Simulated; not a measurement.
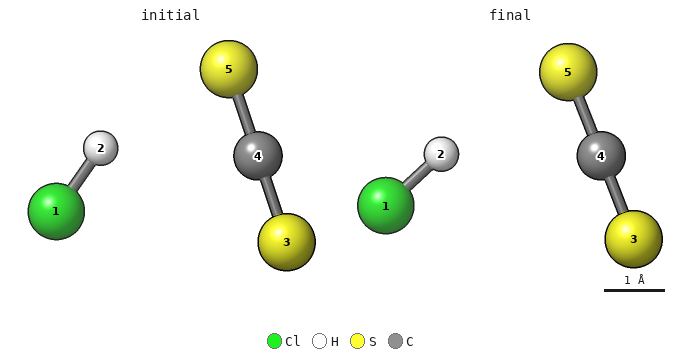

The structure of CHClS2 before (left) and after (right) a relaxation, at one scale.

The picture is a ball-and-stick view, seen at a tilt.

Method: RKS PBE0-D4/def2-TZVP. Set-up: force threshold 0.005 eV/Å; at most 200 steps.

> Summarise the run.

The largest move after the best rigid fit is that of Cl1, 0.21 Å. Largest moves by element: Cl 0.21 Å, S 0.13 Å, H 0.10 Å, C 0.06 Å. Some distances before and after: C4–S5 1.576 → 1.554 Å, S3–C4 1.565 → 1.543 Å, Cl1–H2 1.303 → 1.285 Å. Over 8 geometry steps the energy falls by 0.86 kcal/mol. Largest force component: 1.2 eV/Å at the start, 0.0044 eV/Å at the end. The run took 16 s on 4 threads of Arm Neoverse V2 (shared host).

Limits of the set-up: the start holds two separate molecules, 2.6 Å apart at their closest, whose relative position is a soft coordinate.
